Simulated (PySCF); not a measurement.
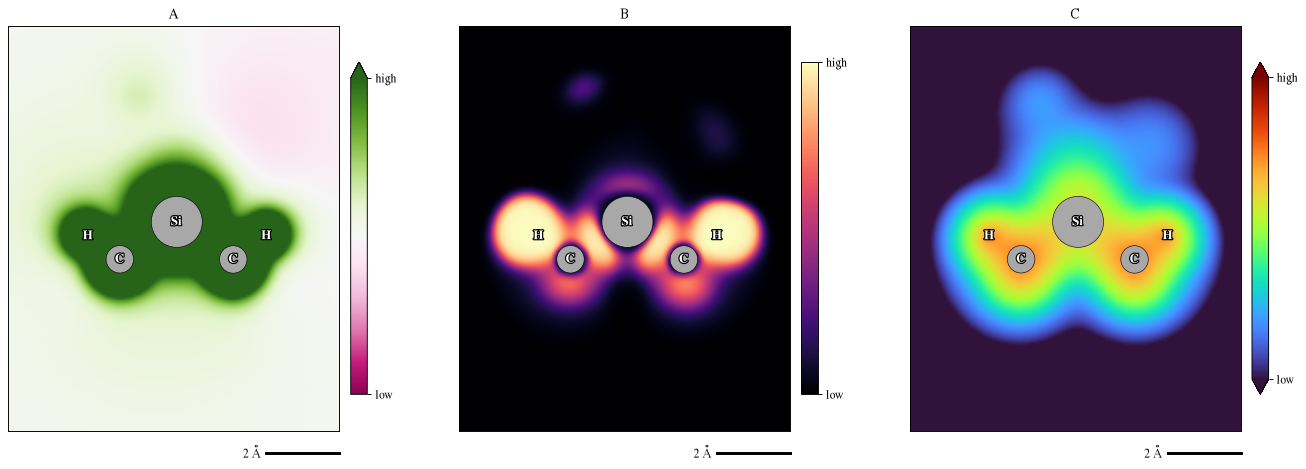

C$_{3}$H$_{9}$Cl$_{3}$Si$_{2}$ (SMILES C[Si](C)(Cl)[Si](C)(Cl)Cl): 3 fields on the plane of atoms Si2, C1 and H9, with unlabelled colour scales. Grey discs cover the atomic cores.

Geometry: PBE0-D3(BJ)/def2-SVP.

All numbers below come from PySCF 2.14.0, PBE0/pcSseg-1, SCF density, in a chloroform solvent model, non-relativistic.

```
atom    x (Å)    y (Å)    z (Å)
   C  -1.3501   1.6359   0.2941
  Si  -0.7605  -0.1267   0.4964
   C  -2.0175  -1.3846  -0.0666
  Cl  -0.3174  -0.4524   2.5173
  Si   1.2461  -0.4743  -0.6384
   C   2.7503   0.4012   0.0157
  Cl   0.8947   0.1293  -2.6052
  Cl   1.6198  -2.5200  -0.6606
   H  -0.6220   2.3477   0.7109
   H  -2.3119   1.7847   0.8094
   H  -1.4849   1.8614  -0.7758
   H  -2.9580  -1.2875   0.4976
   H  -1.6242  -2.4033   0.0696
   H  -2.2302  -1.2369  -1.1377
   H   3.6454   0.1239  -0.5607
   H   2.6112   1.4915  -0.0461
   H   2.9021   0.1222   1.0702
```

Question: The panels show electron density, electron localisation function and electrostatic potential in some order. Assign them.

Answer: Panel A: electrostatic potential (strongly positive close to the atoms and fading to about zero outside). Panel B: electron localisation function. Panel C: electron density. From the grid: C–Si (1.87 Å): the density is about 0.97 e/Å³ at the midpoint; the ELF peaks at about 0.95 between the atoms; a shared electron pair. C–H (1.10 Å): the density is about 1.9 e/Å³ at the midpoint; the ELF climbs to about 1 towards the hydrogen, as it does in any bond to H; an ordinary covalent bond to hydrogen.

Time and hardware: the PBE0/pcSseg-1 NMR shielding run behind this (17 atoms in its input) took 52 s of wall time on one thread of Arm Neoverse V2, with a peak memory of 1.3 GiB. The host was shared, so the time is rough.
